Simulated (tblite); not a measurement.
## Molecular dynamics, with input and output: C$_{6}$H$_{11}$N

C$_{6}$H$_{11}$N (3,3-dimethylbutanenitrile), SMILES CC(C)(C)CC#N, computed with GFN2-xTB Langevin dynamics, gas phase (tblite 0.8.0).

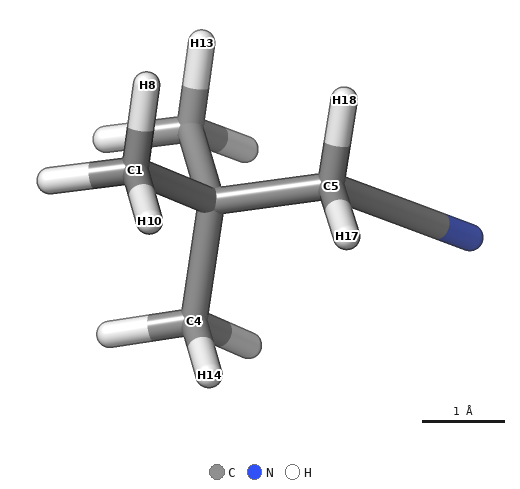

Figure 1. The starting structure (stick view, seen at a tilt; atoms are numbered from 1 in the order of the input).

### Results in brief

- outcome: finished
- mean temperature over the second half: 502 K
- trajectory: 25 frames kept, 8100 fs
- hardware: 1 CPU thread, shared host
- wall time: 27 s
- peak memory: 0.47 GiB

### The input
```
{"job": {"dt": 1.5, "steps": 5000, "equilibration": 400, "friction": 0.005, "h_mass": 4.0, "temperature": 500, "xc": "GFN2-xTB", "basis": "xTB", "kind": "md"}, "charge": 0, "multiplicity": 1}
C     -1.369181     0.136138     1.032431
C     -0.195714     0.072475     0.053435
C      0.376114     1.474756    -0.161385
C     -0.664687    -0.509133    -1.281265
C      0.896860    -0.839499     0.654575
C      2.038542    -0.961363    -0.212725
N      2.943283    -1.055123    -0.905905
H     -1.053643     0.546049     1.989875
H     -2.155254     0.772747     0.633172
H     -1.787090    -0.854177     1.202626
H      1.224863     1.441959    -0.841419
H     -0.380433     2.129693    -0.587532
H      0.708225     1.905349     0.781594
H     -1.073510    -1.508735    -1.145144
H      0.163605    -0.569893    -1.984200
H     -1.438673     0.119346    -1.715861
H      0.493758    -1.841454     0.829386
H      1.237897    -0.433867     1.611717
```

The first line tells a small driver script what to run in tblite; the rest is the geometry in Å.

Run as:
```bash
OMP_NUM_THREADS=1 python <driver script> task.json out
```

### Output
```
t/fs     T/K   E - E0/eV
     0.0    315.3    -0.0000
   337.5    482.0     0.8669
   675.0    472.2     0.9984
  1012.5    432.5     0.5689
  1350.0    483.4     0.7450
  1687.5    548.5     0.8646
  2025.0    488.0     0.7661
  2362.5    506.7     0.8402
  2700.0    648.0     0.9816
  3037.5    398.7     1.3565
  3375.0    461.7     1.2411
  3712.5    577.1     0.9144
  4050.0    645.4     0.9493
  4387.5    470.2     0.9204
  4725.0    656.6     1.2120
  5062.5    518.2     0.9772
  5400.0    550.1     0.8543
  5737.5    550.2     0.9481
  6075.0    467.4     1.1497
  6412.5    335.5     1.1275
  6750.0    445.5     0.7720
  7087.5    344.1     0.8620
  7425.0    607.4     1.3167
  7762.5    572.0     1.0550
  8100.0    368.6     0.9949
```

### Trajectory as extended XYZ (Å, eV, eV/Å), 12 of the 25 frames kept, from step=0 to step=5400
```
18
Properties=species:S:1:pos:R:3:forces:R:3 step=0 time_fs=0.0 energy=-581.02578 temperature=315.3
C    -1.3692    0.1361    1.0324    0.0000   0.0000   0.0010
C    -0.1957    0.0725    0.0534    0.0000   0.0000   0.0010
C     0.3761    1.4748   -0.1614    0.0010   0.0000  -0.0010
C    -0.6647   -0.5091   -1.2813    0.0000   0.0010   0.0010
C     0.8969   -0.8395    0.6546    0.0000   0.0000   0.0000
C     2.0385   -0.9614   -0.2127    0.0010   0.0010   0.0000
N     2.9433   -1.0551   -0.9059    0.0000   0.0000   0.0020
H    -1.0536    0.5460    1.9899    0.0010  -0.0030   0.0020
H    -2.1553    0.7727    0.6332   -0.0010   0.0000  -0.0010
H    -1.7871   -0.8542    1.2026    0.0010   0.0000   0.0000
H     1.2249    1.4420   -0.8414    0.0000   0.0000   0.0000
H    -0.3804    2.1297   -0.5875    0.0000   0.0000   0.0000
H     0.7082    1.9053    0.7816    0.0000   0.0010  -0.0010
H    -1.0735   -1.5087   -1.1451    0.0000   0.0010   0.0000
H     0.1636   -0.5699   -1.9842   -0.0010  -0.0020   0.0000
H    -1.4387    0.1193   -1.7159    0.0010   0.0010   0.0000
H     0.4938   -1.8415    0.8294   -0.0010   0.0010  -0.0010
H     1.2379   -0.4339    1.6117   -0.0010   0.0000  -0.0010
18
Properties=species:S:1:pos:R:3:forces:R:3 step=450 time_fs=675.0 energy=-580.02734 temperature=472.2
C    -1.5515    0.6450    1.8253   -0.6740  -1.6120  -0.1940
C    -0.6471    0.7693    0.6573    2.3360  -0.9500  -1.9250
C    -0.1004    2.2045    0.6989   -0.6460  -0.6220   1.1470
C    -1.3929    0.4379   -0.6706   -0.9990  -0.0490   1.6090
C     0.5646   -0.3706    0.6519    0.6290   3.9140   2.0880
C     1.3865   -0.1708   -0.4936   -0.0760  -0.6840  -0.3480
N     2.0907   -0.1111   -1.3924    0.0560   0.2420  -0.1210
H    -1.0584    0.2511    2.6786    0.5530  -0.1560   0.8800
H    -2.0479    1.5474    2.0884   -0.3780   0.6290  -0.0030
H    -2.2649   -0.0988    1.5121   -0.7860  -0.3320   0.4420
H     0.9045    2.3116    0.4289    1.4150  -0.0440  -0.9760
H    -0.7227    2.8404    0.0708    0.0580   0.1630   0.5470
H    -0.0817    2.4309    1.7883   -0.3470   0.6370  -0.8130
H    -1.4146   -0.6429   -0.8492    0.1810   0.3670  -0.1450
H    -1.0318    0.9863   -1.4984    0.6110   0.2220  -0.7790
H    -2.4337    0.7395   -0.5093    0.0010   0.0410  -0.2750
H     0.1348   -1.3241    0.7525   -0.2400  -1.0500   0.0870
H     1.3372   -0.1119    1.5289   -1.6930  -0.7130  -1.2220
18
Properties=species:S:1:pos:R:3:forces:R:3 step=900 time_fs=1350.0 energy=-580.28079 temperature=483.4
C    -0.3281    1.5017    3.1016    1.1560  -0.1650   0.8370
C    -0.8145    2.0894    1.7826    1.3780  -0.4690  -1.1520
C    -0.8760    3.6293    1.9310    0.0110  -0.1160  -0.3310
C    -2.1212    1.4080    1.4801   -1.4960   0.4980  -0.9870
C     0.2474    1.6897    0.6599    0.4850   0.8520   0.5610
C     1.5745    1.7379    1.2896    1.3480  -0.5300  -0.8840
N     2.6814    1.6138    1.6107   -1.7490   0.4500  -0.2930
H     0.7578    1.8289    3.2682   -1.6510  -0.2530   0.2870
H    -1.0151    1.8734    3.9108    0.9540  -0.5780  -0.5490
H    -0.2900    0.3775    3.0960   -0.2760   1.0860  -0.0080
H     0.1448    4.1052    1.8783   -1.0860  -0.5880  -0.1560
H    -1.5662    4.0639    1.1585    0.7990  -0.2480   0.8070
H    -1.2514    3.8097    2.9449   -0.1390   0.3380  -0.4460
H    -2.0907    0.4635    0.9561    0.6870  -0.1740  -0.3050
H    -2.8543    2.0087    0.9108    0.5190   0.0950   0.1080
H    -2.6059    1.1587    2.3851   -0.6330  -0.0340   1.1720
H     0.2282    2.3521   -0.2494   -0.0460  -0.2990   0.9760
H     0.1513    0.6658    0.2726   -0.2620   0.1340   0.3640
18
Properties=species:S:1:pos:R:3:forces:R:3 step=1575 time_fs=2362.5 energy=-580.18554 temperature=506.7
C    -0.8146    0.6551    1.0061   -0.0880  -0.0640   1.8780
C    -1.1694    2.1702    1.1304    1.1190  -0.5870   0.5860
C    -2.1839    2.3339    2.2946    1.4890   0.9600   0.6580
C    -1.7450    2.6959   -0.1825   -0.2130   1.8200   1.5520
C     0.1929    3.0692    1.4528   -1.6870  -1.3940  -2.3780
C     0.9549    2.5374    2.4894    1.9130  -1.7070   3.5300
N     1.5244    2.0927    3.4101   -1.3160   1.0990  -2.3510
H    -0.3143    0.2494    0.1138   -0.3910   0.6930   0.3030
H    -0.1991    0.3675    1.9057   -0.2700   0.2930  -0.9080
H    -1.7711    0.1491    1.2110    0.3630  -0.1530  -0.6430
H    -1.6573    2.1477    3.2862   -0.9110  -0.2930  -1.1950
H    -2.4252    3.3889    2.3198   -0.1270   0.4640   0.0990
H    -3.1482    1.8488    2.1792    0.4720  -0.5540   0.0150
H    -1.3599    3.7510   -0.2136   -0.6700  -0.8720  -0.7750
H    -2.8425    2.7241   -0.1590    0.3610  -0.0280  -0.0140
H    -1.4326    2.0931   -0.9812    0.4830  -0.3590  -1.1350
H    -0.1099    4.0749    1.7150    0.0000   0.2430  -0.2440
H     0.7845    2.9924    0.4866   -0.5280   0.4390   1.0230
18
Properties=species:S:1:pos:R:3:forces:R:3 step=2025 time_fs=3037.5 energy=-579.66925 temperature=398.7
C    -2.4670    3.1292    3.3477    0.3620   0.4730   1.1870
C    -1.4918    3.0763    2.1633   -1.3180   1.3240  -1.3800
C    -0.9391    4.4821    1.7038   -0.6990   0.6830   0.1740
C    -2.2244    2.6750    0.8875    0.4320   0.2030  -2.4620
C    -0.4926    1.9759    2.3524    0.9300   0.9970   1.4270
C     0.7091    2.4587    3.0199   -1.5740  -1.3720  -0.2550
N     1.7487    2.7168    3.3881    1.1780   0.6230   0.6480
H    -3.4517    2.8572    3.0108   -0.3380  -0.1910   0.0270
H    -2.2285    2.5133    4.2852    0.0320   0.6960  -1.5700
H    -2.5105    4.1732    3.6736   -0.1860  -0.2110   0.1950
H    -1.0163    5.2601    2.5369    0.2810  -1.0220  -1.2570
H     0.0784    4.4069    1.3274    0.1270  -0.0060   0.4520
H    -1.5214    4.8406    0.7692    0.6700  -0.2950   1.8520
H    -1.4367    2.5335    0.0860   -0.5710   0.8240   0.4380
H    -3.0162    3.3345    0.4408    0.8090  -0.2720   0.9110
H    -2.6098    1.7044    0.8492   -1.1010  -1.6300   0.8080
H    -0.0929    1.6581    1.4501    0.8150  -0.5000  -2.2260
H    -1.0195    1.1084    2.7054    0.1510  -0.3240   1.0330
18
Properties=species:S:1:pos:R:3:forces:R:3 step=2475 time_fs=3712.5 energy=-580.11140 temperature=577.1
C    -2.1838    4.7711    1.7670    0.1330   0.3920  -1.3630
C    -1.1483    3.6942    1.2962    0.2800   0.7690   0.1980
C     0.0571    4.4949    0.6024   -1.8900   2.2040   2.3560
C    -1.6916    2.7111    0.2534   -0.4150   0.6210  -0.0910
C    -0.8022    2.7635    2.5145    0.0130   1.5400   0.4560
C    -0.0030    3.5172    3.4729   -0.1880  -0.4260  -0.5440
N     0.6379    4.1553    4.1708    0.0150   0.0190   0.1430
H    -2.9958    4.4940    2.4760    0.9060  -0.0880  -0.6380
H    -1.7050    5.7122    2.0746    0.0960  -0.6690   0.6180
H    -2.6035    5.0966    0.8053   -0.6700  -0.1410   0.2830
H     0.3917    5.3103    1.4120    0.0850  -2.0610  -1.6340
H     0.8156    3.8808    0.1661    0.3910  -0.1000   0.3100
H    -0.3839    5.1615   -0.1807    0.2530  -0.8640   0.3750
H    -0.8118    2.3512   -0.2602   -0.1490  -0.4530  -0.3290
H    -2.3964    3.1529   -0.4829    0.5280  -0.1850   0.5310
H    -2.1844    1.9130    0.7941   -0.2380  -0.2460  -0.3640
H    -0.2544    1.8954    2.1608   -0.0410  -0.1550   0.2360
H    -1.7712    2.5233    3.0318    0.8910  -0.1570  -0.5440
18
Properties=species:S:1:pos:R:3:forces:R:3 step=2925 time_fs=4387.5 energy=-580.10542 temperature=470.2
C    -1.9568    3.6967    2.7029   -1.3920   1.1480  -0.3770
C    -1.2207    3.3170    1.3974   -1.2950   0.3820  -0.5090
C    -0.4846    4.4548    0.6667    1.2160   0.7370   1.7860
C    -2.2335    2.6004    0.4207    1.1930   0.1640   3.1030
C    -0.2065    2.3290    1.8180    1.7380   0.0260   0.9910
C     0.5602    2.9215    2.9333   -0.4450  -1.5260  -2.5290
N     1.3135    3.2530    3.7077    0.8610   0.7640   1.4390
H    -2.1822    2.8789    3.4163    0.6560   0.3050  -0.6190
H    -1.5687    4.5760    3.2625    0.1560  -0.7940  -0.4740
H    -2.9392    4.0035    2.3263   -0.1950   0.2770   0.4370
H     0.1690    4.9907    1.4312   -0.4470  -0.7660  -0.7450
H     0.1783    4.0825   -0.1065   -0.0320  -0.2530  -0.0050
H    -1.0268    5.2715    0.2461   -1.0660   0.0740  -0.2710
H    -1.6502    2.2769   -0.3684    0.8110  -0.9050  -1.7200
H    -2.9320    3.3110    0.0916   -1.1910   0.4240  -0.2360
H    -2.5956    1.7487    1.0306   -0.4410   0.5430  -0.8540
H     0.3826    1.9518    0.9916    0.8600   0.4440  -0.1860
H    -0.6085    1.4315    2.2015   -0.9890  -1.0430   0.7690
18
Properties=species:S:1:pos:R:3:forces:R:3 step=3375 time_fs=5062.5 energy=-580.04855 temperature=518.2
C    -2.6360    2.8691    2.2641    0.6130  -1.1720   1.7520
C    -2.3335    3.1127    0.7996    1.2260  -2.6590  -0.0730
C    -2.2765    4.5777    0.5691    0.1830   1.7620  -0.6980
C    -3.4192    2.4160    0.0022   -3.3480   0.7360  -2.2020
C    -1.0040    2.3098    0.3616   -0.9550   1.5420   0.5260
C     0.1918    2.9104    0.9001    0.3390  -0.8940  -1.0290
N     1.3007    3.1190    1.0927   -0.0300   0.5580   0.5140
H    -1.8542    3.0083    3.0865   -0.3850   0.1410  -1.5920
H    -3.4163    3.5579    2.5100   -0.6880   0.0990   0.3740
H    -2.9680    1.8166    2.4362   -0.0180   0.7770  -0.2370
H    -1.6730    5.0942    1.3735   -0.7430  -0.5100  -0.8600
H    -1.7988    4.8528   -0.4233   -0.6910  -0.3070   1.0620
H    -3.3480    4.9345    0.5869    1.2750   0.0500  -0.0510
H    -3.4255    2.7512   -1.0743    0.5480  -0.1050   0.7590
H    -4.5518    2.6512    0.2295    2.0810   0.0730   0.4780
H    -3.4688    1.3325   -0.0887    0.7870  -0.0150   0.6030
H    -0.9189    2.2051   -0.7307   -0.0160   0.4730   0.2470
H    -1.0484    1.3071    0.7407   -0.1770  -0.5480   0.4280
18
Properties=species:S:1:pos:R:3:forces:R:3 step=3825 time_fs=5737.5 energy=-580.07772 temperature=550.2
C    -2.0605    1.4934    3.1830    0.8950   0.0610  -1.2530
C    -2.6626    1.8016    1.7871    1.5030  -0.0340  -0.0820
C    -3.5022    3.0007    1.9436   -1.9460   1.4320  -0.9310
C    -3.5238    0.6654    1.2086   -1.3390   0.3490   0.4440
C    -1.3909    2.1939    0.8817   -1.7520  -2.1180  -0.4190
C    -0.5499    3.2408    1.2460    2.1020   2.7070   1.2700
N     0.1440    4.1546    1.4408   -1.3450  -1.7960  -0.2560
H    -1.4086    2.3690    3.4656   -0.8540  -1.0040   0.0920
H    -2.9129    1.3359    3.8114    0.0790  -0.0420   0.7620
H    -1.4156    0.5935    3.1167   -0.4560   0.4560   0.2920
H    -3.0195    3.7366    2.5707   -0.2510   0.1900   0.1460
H    -3.7636    3.4691    0.9791    0.6630   0.0660   0.0030
H    -4.5222    2.7470    2.2551    0.3600   0.0020   0.8540
H    -3.8892    0.9827    0.2322   -0.0250   0.0030  -0.0410
H    -4.4965    0.4055    1.8215    2.0610   0.6980  -0.7750
H    -2.9777   -0.2360    1.0655    0.4450  -0.7040   0.0710
H    -1.5276    2.4003   -0.1659   -1.3210   0.5080  -0.7630
H    -0.9164    1.2446    0.7480    1.1820  -0.7720   0.5870
18
Properties=species:S:1:pos:R:3:forces:R:3 step=4500 time_fs=6750.0 energy=-580.25382 temperature=445.5
C    -2.1345    0.1115    3.6117    1.8020   1.1810  -1.0190
C    -3.1278    0.9943    2.7298    1.0800  -2.8990   0.3460
C    -3.9674    1.7183    3.7190   -1.3740   0.4710  -0.9620
C    -4.0677    0.0802    1.8593    0.5280   0.0040   1.4150
C    -2.2822    1.9590    1.8560    0.1250  -0.8430   1.0880
C    -1.1936    2.4970    2.6126    0.8390   1.6460   1.8450
N    -0.4164    2.9948    3.3127   -0.9140  -0.8150  -1.2410
H    -1.4665    0.7593    4.2556   -0.9010  -0.2620  -0.7090
H    -2.4444   -0.6532    4.2918   -1.1260  -0.2280  -0.0930
H    -1.4232   -0.3616    2.9176   -0.1870  -0.0930   0.1010
H    -3.3979    2.5182    4.1009    0.1710   1.4200   0.2710
H    -4.9402    1.9778    3.2423    0.6890   0.4320   0.5740
H    -4.1601    1.1050    4.5507   -0.5280  -0.9350   0.9400
H    -4.6566    0.7259    1.2600   -0.8060   0.5640  -0.4370
H    -4.7171   -0.5144    2.5444    0.4820   0.5050  -0.5570
H    -3.5926   -0.6008    1.1737    0.5860  -0.2000   0.0780
H    -2.9477    2.7191    1.5210   -0.2510   0.7300  -0.5410
H    -1.7406    1.4688    1.0801   -0.2170  -0.6780  -1.0980
18
Properties=species:S:1:pos:R:3:forces:R:3 step=4950 time_fs=7425.0 energy=-579.70907 temperature=607.4
C    -1.8907   -0.7964    4.4842   -0.5250  -2.6990  -1.2230
C    -3.2410   -0.5764    3.7421    1.5400  -2.4830  -2.0430
C    -4.4244   -1.0142    4.5694   -1.2950   2.7370  -0.3680
C    -3.2143   -1.6048    2.5047   -0.8490  -0.1630   1.4790
C    -3.4545    0.8216    3.2751   -0.5610   1.4480  -0.8280
C    -2.3119    1.6558    3.3504    0.6980   1.4140   1.9070
N    -1.5996    2.4792    3.7176    0.3700  -0.2460  -0.7230
H    -1.3812    0.0367    4.8628    0.5380   1.1070   0.0370
H    -2.1721   -1.4212    5.3182    0.3220  -0.2190   0.5140
H    -1.2215   -1.4823    3.8292   -0.7290   1.5150   1.0840
H    -4.6445   -0.1325    5.2495   -0.0580  -1.2410  -0.2680
H    -5.2803   -1.0918    3.8582    0.3520  -0.1860   0.8170
H    -4.2887   -1.8818    5.1410    0.1270  -1.0680   0.4820
H    -4.0877   -1.5103    1.8819   -0.1590   0.6750  -0.4740
H    -3.4044   -2.5759    2.9566    0.3830  -0.3120   0.1930
H    -2.3274   -1.7183    1.9068    0.2930   0.6170  -0.0110
H    -4.2195    1.2825    3.9581    0.4580   0.0280  -0.8910
H    -3.6658    1.0351    2.2063   -0.9060  -0.9250   0.3190
18
Properties=species:S:1:pos:R:3:forces:R:3 step=5400 time_fs=8100.0 energy=-580.03083 temperature=368.6
C    -2.2138    0.3001    4.4893    2.3100  -0.6680  -1.2340
C    -2.5471   -0.7679    3.3618   -0.1240   2.9180  -1.2260
C    -2.4689   -2.1894    3.8012   -2.0210   1.2830   2.3120
C    -1.5255   -0.6095    2.2147   -0.9660  -1.7170  -0.4640
C    -3.9007   -0.3529    2.7093   -0.2660   0.0080   0.6210
C    -3.7356    0.9744    2.1263   -0.3640  -0.1210  -0.4090
N    -3.6324    1.9898    1.5991   -0.0890  -0.5210   0.4560
H    -2.9117    0.3286    5.2686   -1.0100  -0.1310   0.9130
H    -1.2091    0.0384    4.9033   -0.7420  -0.2260   0.0680
H    -2.0027    1.3382    4.1600   -0.7470  -0.6760  -0.4680
H    -3.1709   -2.2362    4.6396   -0.7460  -0.5750  -0.1050
H    -2.7474   -2.8624    3.0427    0.1200  -0.8330  -0.6060
H    -1.5950   -2.3328    4.3540    1.9160  -0.6870  -0.1400
H    -1.4322   -1.6292    1.7470    0.1560   1.0690   0.1040
H    -0.6662   -0.4017    2.7636    1.9350   0.5790  -0.1150
H    -1.8012    0.1030    1.4327    0.3870  -0.0510   0.4860
H    -4.7004   -0.2493    3.5049    0.5190  -0.4620  -1.0130
H    -4.1157   -1.1035    1.8974   -0.2670   0.8120   0.8210
```

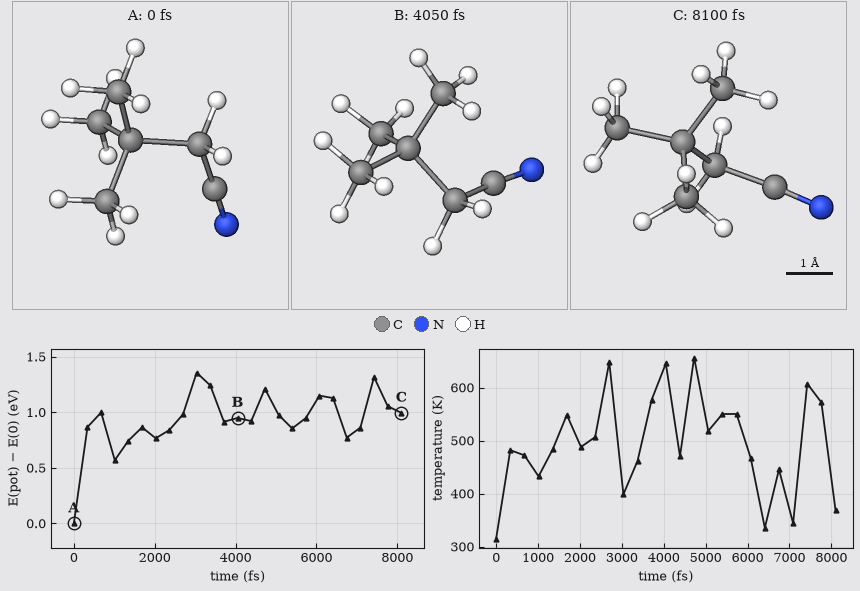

Figure 2. Frames of the molecular dynamics (ball-and-stick, seen at a tilt) above the curves, on which the letters mark them. The trajectory kept here has 25 frames over 8100 fs. The temperature starts at 315 K, ranges from 315 to 657 K and averages 502 K over the second half. The potential energy ends 0.995 eV above its first value. After an unweighted best fit of the last frame on the first, the root-mean-square displacement is 1.56 Å, and N7 has moved furthest (2.97 Å).

Hardware used: one thread of Arm Neoverse V2. The machine was shared with other jobs.
